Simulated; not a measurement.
# Run report: SnH₅ClO, nudged elastic band

SnH₅ClO, computed with RKS B3LYP/def2-SVP.

It belongs to a series of runs on one base structure; here: band between the two ends. Figures and captions count atoms from 1; the log counts them from 0 in places.

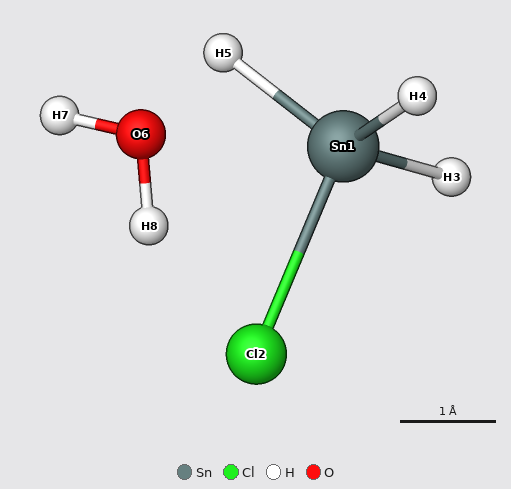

The starting structure (ball-and-stick view, seen at a tilt; atoms are numbered from 1 in the order of the input). Sticks mark near contacts.

## Input file
```yaml
crystal:
  periodic: [false, false, false]
  atoms:
    - { symbol: Sn, position_ang: [0.261305, 0.040682, -0.126969] }
    - { symbol: Cl, position_ang: [0.180059, -0.122775, 2.274035] }
    - { symbol: H, position_ang: [1.956518, 0.028674, -0.433379] }
    - { symbol: H, position_ang: [-0.436694, 1.531153, -0.576928] }
    - { symbol: H, position_ang: [-0.462217, -1.36972, -0.769672] }
    - { symbol: O, position_ang: [-2.667779, 0.036576, 0.867365] }
    - { symbol: H, position_ang: [-2.986989, -0.877256, 0.86728] }
    - { symbol: H, position_ang: [-2.188403, 0.102965, 1.710168] }
basis:
  gaussian: { orbitals: def2-SVP }
hamiltonian:
  xc: b3lyp
neb:
  order_check: false
  images: 7
  f_tol: 0.03
  max_iterations: 60
  final_atoms:
    - { symbol: Sn, position_ang: [-0.30370269, -0.07109288, -0.53925977] }
    - { symbol: Cl, position_ang: [-0.71832533, 0.85891314, 3.18031027] }
    - { symbol: H, position_ang: [1.08813602, -0.83285556, 0.10800375] }
    - { symbol: H, position_ang: [-0.22186101, 1.63052944, -0.61292572] }
    - { symbol: H, position_ang: [-0.77223335, -0.79585442, -2.02523557] }
    - { symbol: O, position_ang: [-1.86434348, -0.38503968, 0.72817706] }
    - { symbol: H, position_ang: [-2.14970646, -1.30892984, 0.77885617] }
    - { symbol: H, position_ang: [-1.40216369, 0.27462881, 2.19397382] }
  initial_path:
    images:
      - { positions_ang: [[0.261305, 0.040682, -0.126969], [0.180059, -0.122775, 2.274035], [1.956518, 0.028674, -0.433379], [-0.436694, 1.531153, -0.576928], [-0.462217, -1.36972, -0.769672], [-2.667779, 0.036576, 0.867365], [-2.986989, -0.877256, 0.86728], [-2.188403, 0.102965, 1.710168]] }
      - { positions_ang: [[0.19719095, 0.03193378, -0.09293767], [0.12851485, -0.0925856, 2.39776921], [1.88039378, 0.02558765, -0.46297692], [-0.53150474, 1.50400827, -0.57657986], [-0.54672172, -1.38153298, -0.72307612], [-2.5377539, 0.02540879, 0.82492704], [-2.91095283, -0.8177377, 0.68008698], [-2.02336639, 0.07521678, 1.76468733]] }
      - { positions_ang: [[0.13307689, 0.02318557, -0.05890633], [0.07697071, -0.0623962, 2.52150343], [1.80426956, 0.02250129, -0.49257484], [-0.62631547, 1.47686354, -0.57623173], [-0.63122645, -1.39334596, -0.67648023], [-2.4077288, 0.01424158, 0.78248908], [-2.83491666, -0.7582194, 0.49289396], [-1.85832978, 0.04746857, 1.81920667]] }
      - { positions_ang: [[0.06896284, 0.01443735, -0.024875], [0.02542656, -0.0322068, 2.64523764], [1.72814533, 0.01941494, -0.52217276], [-0.72112621, 1.44971882, -0.57588359], [-0.71573117, -1.40515894, -0.62988435], [-2.2777037, 0.00307437, 0.74005112], [-2.7588805, -0.6987011, 0.30570094], [-1.69329316, 0.01972035, 1.873726]] }
      - { positions_ang: [[0.00484878, 0.00568914, 0.00915633], [-0.02611758, -0.0020174, 2.76897185], [1.65202111, 0.01632859, -0.55177068], [-0.81593694, 1.42257409, -0.57553545], [-0.80023589, -1.41697192, -0.58328846], [-2.14767859, -0.00809284, 0.69761316], [-2.68284433, -0.6391828, 0.11850791], [-1.52825655, -0.00802787, 1.92824533]] }
      - { positions_ang: [[-0.07228909, -0.01350636, -0.12794769], [-0.19916952, 0.21321524, 2.87180646], [1.51104984, -0.19596745, -0.38682707], [-0.66741796, 1.47456293, -0.58488302], [-0.79323526, -1.26169255, -0.94377524], [-2.07684482, -0.10232955, 0.70525414], [-2.54955986, -0.80661956, 0.28359498], [-1.49673334, 0.0626363, 1.99467745]] }
      - { positions_ang: [[-0.14942696, -0.03270187, -0.26505172], [-0.37222146, 0.42844787, 2.97464106], [1.37007857, -0.40826349, -0.22188347], [-0.51889898, 1.52655176, -0.59423059], [-0.78623462, -1.10641317, -1.30426201], [-2.00601104, -0.19656626, 0.71289511], [-2.41627539, -0.97405632, 0.44868204], [-1.46521012, 0.13330047, 2.06110958]] }
      - { positions_ang: [[-0.22656482, -0.05189737, -0.40215574], [-0.5452734, 0.64368051, 3.07747566], [1.22910729, -0.62055952, -0.05693986], [-0.37038, 1.5785406, -0.60357816], [-0.77923399, -0.9511338, -1.66474879], [-1.93517726, -0.29080297, 0.72053608], [-2.28299093, -1.14149308, 0.61376911], [-1.43368691, 0.20396464, 2.1275417]] }
      - { positions_ang: [[-0.30370269, -0.07109288, -0.53925977], [-0.71832533, 0.85891314, 3.18031027], [1.08813602, -0.83285556, 0.10800375], [-0.22186101, 1.63052944, -0.61292572], [-0.77223335, -0.79585442, -2.02523557], [-1.86434348, -0.38503968, 0.72817706], [-2.14970646, -1.30892984, 0.77885617], [-1.40216369, 0.27462881, 2.19397382]] }
```

Machine: 1 thread of Arm Neoverse V1, 24 GiB of memory available, shared host.

Launched with:
```bash
dft run input.yaml --threads 1 --pin off --max-ram 2048MiB --backend cpu --events-out ev --progress --plain --runs-dir out
```

## Log
```
Engine: dft, aarch64-unknown-linux-gnu
Functional definition: B3LYP
  parameter a0 = 0.2
  parameter ax = 0.72
  parameter ac = 0.81
  exchange = (1 - a0 - ax)*slater_x + ax*b88_x + a0*exact_x
  correlation = (1 - ac)*vwn_rpa_c + ac*lyp_c
955 factors; integrals over basis functions are off by at most 3.4e-4 eV
mean field evaluation 1: about -20475.8317 eV, gradient 4.8e1 eV
mean field evaluation 2: about -20469.0343 eV, gradient 7.7e1 eV
mean field evaluation 4: about -20479.9659 eV, gradient 2.4e0 eV
mean field evaluation 8: about -20479.9791 eV, gradient 6.6e-2 eV
mean field -20479.97914869 eV, -752.6253518858 hartree, gradient 2.3e-5 eV, S^2 0.000000; 0 other end points of the search recorded, 0 dependent functions left out
the calculation of the forces begins
reference -20479.97940307 eV, -752.6253612342 hartree; 26, 26 occupied and 57, 57 virtual orbitals, 955 factors
957 factors; integrals over basis functions are off by at most 8.6e-4 eV
mean field evaluation 16: about -20474.5788 eV, gradient 5.1e1 eV
mean field -20479.30544384 eV, -752.6005936894 hartree, gradient 3.0e-5 eV, S^2 0.000000; 0 other end points of the search recorded, 0 dependent functions left out
[... from here on the field's lines of each further geometry are left out, up to the last ...]
NEB iter   1: max|band force component| = 3.812e0 eV/Å  barrier→ = 2.7479 eV  barrier← = 2.0742 eV  Δτ_max = 0.2000 Å  (213 SCF iters)
NEB iter   2: max|band force component| = 2.597e0 eV/Å  barrier→ = 1.6818 eV  barrier← = 1.0081 eV  Δτ_max = 0.2000 Å  (187 SCF iters)
NEB iter   3: max|band force component| = 3.326e0 eV/Å  barrier→ = 1.1443 eV  barrier← = 0.4706 eV  Δτ_max = 0.1007 Å  (187 SCF iters)
NEB iter   4: max|band force component| = 1.395e0 eV/Å  barrier→ = 1.0151 eV  barrier← = 0.3414 eV  Δτ_max = 0.2000 Å  (177 SCF iters)
NEB iter   5: max|band force component| = 4.401e0 eV/Å  barrier→ = 0.9028 eV  barrier← = 0.2291 eV  Δτ_max = 0.0987 Å  (178 SCF iters)
NEB iter   6: max|band force component| = 1.396e0 eV/Å  barrier→ = 0.8676 eV  barrier← = 0.1939 eV  Δτ_max = 0.1739 Å  (175 SCF iters)
NEB iter   7: max|band force component| = 9.458e-1 eV/Å  barrier→ = 0.8508 eV  barrier← = 0.1771 eV  Δτ_max = 0.2000 Å  (179 SCF iters)
NEB iter   8: max|band force component| = 6.011e-1 eV/Å  barrier→ = 0.8395 eV  barrier← = 0.1658 eV  Δτ_max = 0.2000 Å  (181 SCF iters)
NEB iter   9: max|band force component| = 8.554e-1 eV/Å  barrier→ = 0.9382 eV  barrier← = 0.2645 eV  Δτ_max = 0.1007 Å  (185 SCF iters)
NEB iter  10: max|band force component| = 5.407e-1 eV/Å  barrier→ = 0.9720 eV  barrier← = 0.2983 eV  CI = image 6  Δτ_max = 0.1004 Å  (179 SCF iters)
NEB iter  11: max|band force component| = 4.081e-1 eV/Å  barrier→ = 0.8942 eV  barrier← = 0.2205 eV  CI = image 6  Δτ_max = 0.1012 Å  (174 SCF iters)
NEB iter  12: max|band force component| = 5.282e-1 eV/Å  barrier→ = 0.8475 eV  barrier← = 0.1738 eV  CI = image 6  Δτ_max = 0.0501 Å  (179 SCF iters)
NEB iter  13: max|band force component| = 2.376e-1 eV/Å  barrier→ = 0.8459 eV  barrier← = 0.1722 eV  CI = image 6  Δτ_max = 0.0995 Å  (176 SCF iters)
NEB iter  14: max|band force component| = 9.601e-1 eV/Å  barrier→ = 0.8530 eV  barrier← = 0.1793 eV  CI = image 6  Δτ_max = 0.0499 Å  (178 SCF iters)
NEB iter  15: max|band force component| = 1.563e-1 eV/Å  barrier→ = 0.8580 eV  barrier← = 0.1843 eV  CI = image 6  Δτ_max = 0.0974 Å  (180 SCF iters)
NEB iter  16: max|band force component| = 9.666e-2 eV/Å  barrier→ = 0.8591 eV  barrier← = 0.1854 eV  CI = image 6  Δτ_max = 0.0454 Å  (177 SCF iters)
NEB iter  17: max|band force component| = 4.706e-2 eV/Å  barrier→ = 0.8591 eV  barrier← = 0.1854 eV  CI = image 6  Δτ_max = 0.0804 Å  (156 SCF iters)
NEB iter  18: max|band force component| = 6.195e-2 eV/Å  barrier→ = 0.8589 eV  barrier← = 0.1852 eV  CI = image 6  Δτ_max = 0.0403 Å  (168 SCF iters)
NEB iter  19: max|band force component| = 3.238e-2 eV/Å  barrier→ = 0.8588 eV  barrier← = 0.1851 eV  CI = image 6  Δτ_max = 0.0249 Å  (161 SCF iters)
the calculation of the forces begins
reference -20479.26198362 eV, -752.5989965556 hartree; 26, 26 occupied and 57, 57 virtual orbitals, 957 factors
957 factors; integrals over basis functions are off by at most 8.6e-4 eV
mean field -20479.12036230 eV, -752.5937920681 hartree, gradient 1.8e-5 eV, S^2 0.000000; 1 other end points of the search recorded, 0 dependent functions left out
the calculation of the forces begins
reference -20479.12061342 eV, -752.5938012968 hartree; 26, 26 occupied and 57, 57 virtual orbitals, 957 factors
NEB iter  20: max|band force component| = 1.575e-2 eV/Å  barrier→ = 0.8588 eV  barrier← = 0.1851 eV  CI = image 6  Δτ_max = 0.0000 Å  (328 SCF iters)
```

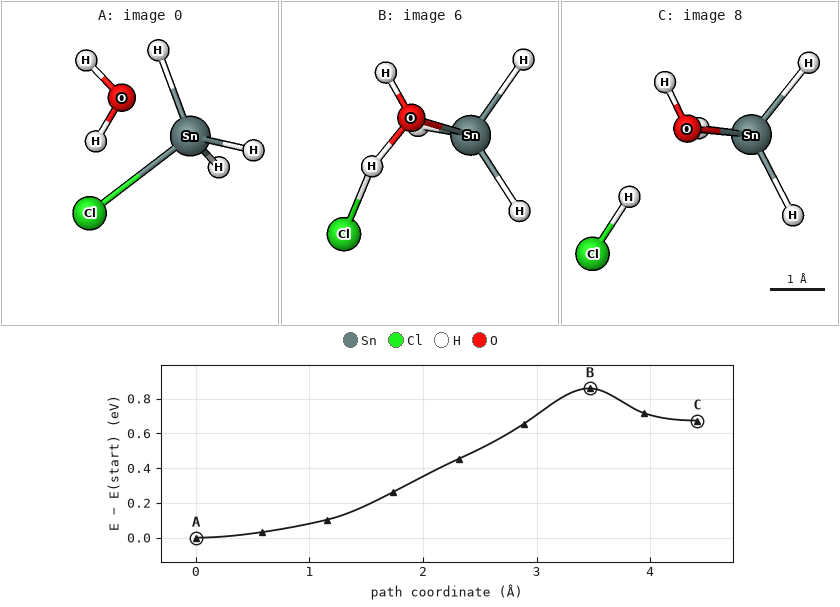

Images of the last band (counted from 0; ball-and-stick, seen at an oblique angle) above the energy along the path; the line is a cubic interpolation that uses the forces. The highest image is number 6, 0.859 eV above the start and 0.185 eV above the end (the climbing image); the end lies 0.674 eV above the start. The path is 4.42 Å long. The band converged in 20 iterations.

```
Total energy: -20479.12061342 eV, -752.5938012968 hartree
Atom 0 at    -0.257970     0.034808    -0.343978 Å, force    -0.000381     0.000758    -0.004365 eV/Å
Atom 1 at    -0.381209     0.806476     2.650261 Å, force    -0.003354     0.000281     0.000476 eV/Å
Atom 2 at     1.111843    -0.798886     0.232174 Å, force     0.002461    -0.000764     0.001148 eV/Å
Atom 3 at    -0.234892     1.719621    -0.558859 Å, force     0.000259     0.000779     0.000424 eV/Å
Atom 4 at    -0.861836    -0.757670    -1.758323 Å, force    -0.000962     0.000220     0.001978 eV/Å
Atom 5 at    -1.983895    -0.383711     0.833149 Å, force    -0.000525    -0.009621     0.006103 eV/Å
Atom 6 at    -2.225479    -1.317570     0.939672 Å, force    -0.005441     0.000783    -0.007320 eV/Å
Atom 7 at    -1.510762     0.067232     1.817804 Å, force     0.007943     0.007562     0.001555 eV/Å
Dipole moment:    -0.103470    -0.546880    -0.780458 e Å
this run last wrote the band of iteration 20 to [file]
```

## The last band as extended XYZ (Å, eV, eV/Å)
```
8
Properties=species:S:1:pos:R:3:forces:R:3 image=0 energy=-20479.97915
Sn    0.2613    0.0407   -0.1270   -0.0014   0.0066   0.0027
Cl    0.1801   -0.1228    2.2740   -0.0013  -0.0019  -0.0042
H     1.9565    0.0287   -0.4334    0.0029   0.0001  -0.0006
H    -0.4367    1.5312   -0.5769    0.0000  -0.0023   0.0001
H    -0.4622   -1.3697   -0.7697   -0.0017  -0.0017   0.0013
O    -2.6678    0.0366    0.8674    0.0044  -0.0258   0.0077
H    -2.9870   -0.8773    0.8673   -0.0025   0.0157  -0.0064
H    -2.1884    0.1030    1.7102   -0.0005   0.0094  -0.0007
8
Properties=species:S:1:pos:R:3:forces:R:3 image=1 energy=-20479.94758
Sn    0.2773    0.1094   -0.1519    0.0051  -0.0142   0.0006
Cl    0.1281    0.0670    2.2485    0.0112  -0.0354   0.0014
H     1.9542   -0.1698   -0.4131    0.0125   0.0372  -0.0134
H    -0.2016    1.6740   -0.6436   -0.0395  -0.0155   0.0118
H    -0.6406   -1.1751   -0.8040    0.0290  -0.0351   0.0147
O    -2.7619   -0.1103    0.9265   -0.0001   0.0340  -0.0103
H    -2.8534   -1.0737    0.9154   -0.0166   0.0226  -0.0027
H    -2.2463    0.0488    1.7341   -0.0016   0.0065  -0.0021
8
Properties=species:S:1:pos:R:3:forces:R:3 image=2 energy=-20479.87555
Sn    0.2586    0.1780   -0.1802    0.0304  -0.0021  -0.0004
Cl    0.0533    0.2978    2.2162    0.0249  -0.0645  -0.0059
H     1.8812   -0.3559   -0.3405    0.0641   0.0608  -0.0536
H     0.0000    1.7782   -0.7251   -0.0221  -0.0107   0.0010
H    -0.8040   -0.9623   -0.8773    0.0423  -0.0466   0.0579
O    -2.7772   -0.2798    0.9843   -0.0558   0.0085   0.0194
H    -2.7179   -1.2459    0.9785   -0.0510   0.0240  -0.0103
H    -2.2382   -0.0398    1.7559   -0.0327   0.0306  -0.0080
8
Properties=species:S:1:pos:R:3:forces:R:3 image=3 energy=-20479.71720
Sn    0.1211    0.1990   -0.1751    0.0963   0.0031  -0.0087
Cl   -0.0047    0.5420    2.2308    0.0286  -0.0962  -0.0351
H     1.6791   -0.5204   -0.1868    0.1360   0.0976  -0.1033
H     0.0131    1.8045   -0.7524    0.0268   0.0166  -0.0324
H    -0.9126   -0.8403   -1.0636    0.0272  -0.0472   0.1371
O    -2.5728   -0.3720    0.9696   -0.1605   0.0136   0.0342
H    -2.5473   -1.3389    1.0015   -0.0634   0.0068   0.0089
H    -2.1202   -0.1035    1.7880   -0.0910   0.0058  -0.0006
8
Properties=species:S:1:pos:R:3:forces:R:3 image=4 energy=-20479.52619
Sn   -0.0478    0.1777   -0.1630    0.0643   0.0298   0.0292
Cl   -0.0490    0.7363    2.2777    0.0540  -0.0475  -0.0584
H     1.4587   -0.6415   -0.0353    0.1210   0.0719  -0.0851
H    -0.0768    1.7945   -0.7256    0.0530   0.0144  -0.0427
H    -0.9533   -0.7795   -1.2900   -0.0034  -0.0245   0.1247
O    -2.3048   -0.4171    0.9364   -0.0997  -0.0038   0.0226
H    -2.4124   -1.3771    1.0069   -0.0665  -0.0087  -0.0030
H    -1.9587   -0.1230    1.8049   -0.1227  -0.0316   0.0126
8
Properties=species:S:1:pos:R:3:forces:R:3 image=5 energy=-20479.32273
Sn   -0.1632    0.1131   -0.1998    0.0682   0.0892   0.1261
Cl   -0.1885    0.8584    2.3915    0.1426  -0.0008  -0.1975
H     1.2422   -0.7872    0.1720    0.1157   0.0152  -0.0431
H    -0.1535    1.7530   -0.6663    0.0718   0.0467  -0.0453
H    -0.9028   -0.7664   -1.5249   -0.0274   0.0318   0.1766
O    -2.1197   -0.4062    0.8851   -0.0964  -0.0338   0.0360
H    -2.3014   -1.3521    0.9959   -0.0662  -0.0411   0.0060
H    -1.7573   -0.0423    1.7583   -0.2084  -0.1073  -0.0588
8
Properties=species:S:1:pos:R:3:forces:R:3 image=6 energy=-20479.12036
Sn   -0.2580    0.0348   -0.3440   -0.0004   0.0008  -0.0044
Cl   -0.3812    0.8065    2.6503   -0.0034   0.0003   0.0005
H     1.1118   -0.7989    0.2322    0.0025  -0.0008   0.0011
H    -0.2349    1.7196   -0.5589    0.0003   0.0008   0.0004
H    -0.8618   -0.7577   -1.7583   -0.0010   0.0002   0.0020
O    -1.9839   -0.3837    0.8331   -0.0005  -0.0096   0.0061
H    -2.2255   -1.3176    0.9397   -0.0054   0.0008  -0.0073
H    -1.5108    0.0672    1.8178    0.0079   0.0076   0.0016
8
Properties=species:S:1:pos:R:3:forces:R:3 image=7 energy=-20479.26173
Sn   -0.3162   -0.0292   -0.4437   -0.0369  -0.0396  -0.0613
Cl   -0.5014    0.8142    2.8821   -0.0555   0.0130   0.1114
H     1.0612   -0.7916    0.2291   -0.0283  -0.0012  -0.0114
H    -0.2592    1.6718   -0.5341   -0.0173  -0.0322  -0.0013
H    -0.7891   -0.7641   -1.9214    0.0213  -0.0162  -0.0824
O    -1.9520   -0.3973    0.7435    0.0205  -0.0057  -0.0339
H    -2.2024   -1.3304    0.8146    0.0123  -0.0018  -0.0505
H    -1.3852    0.1970    2.0418    0.0839   0.0838   0.1293
8
Properties=species:S:1:pos:R:3:forces:R:3 image=8 energy=-20479.30544
Sn   -0.3037   -0.0711   -0.5393    0.0236  -0.0002  -0.0230
Cl   -0.7183    0.8589    3.1803   -0.0095  -0.0005  -0.0031
H     1.0881   -0.8329    0.1080    0.0025   0.0046   0.0223
H    -0.2219    1.6305   -0.6129   -0.0031  -0.0090   0.0028
H    -0.7722   -0.7959   -2.0252   -0.0182   0.0041  -0.0179
O    -1.8643   -0.3850    0.7282   -0.0100  -0.0101   0.0060
H    -2.1497   -1.3089    0.7789    0.0032   0.0096   0.0005
H    -1.4022    0.2746    2.1940    0.0116   0.0014   0.0123
```

## Summary

```csv
quantity,value
outcome,converged
"highest image above the start",0.859 eV
"highest image above the end",0.185 eV
wall time,8.7 min
peak memory,0.19 GiB
```

## Notes

Whether the highest image is a saddle point, and of what order, was not checked.
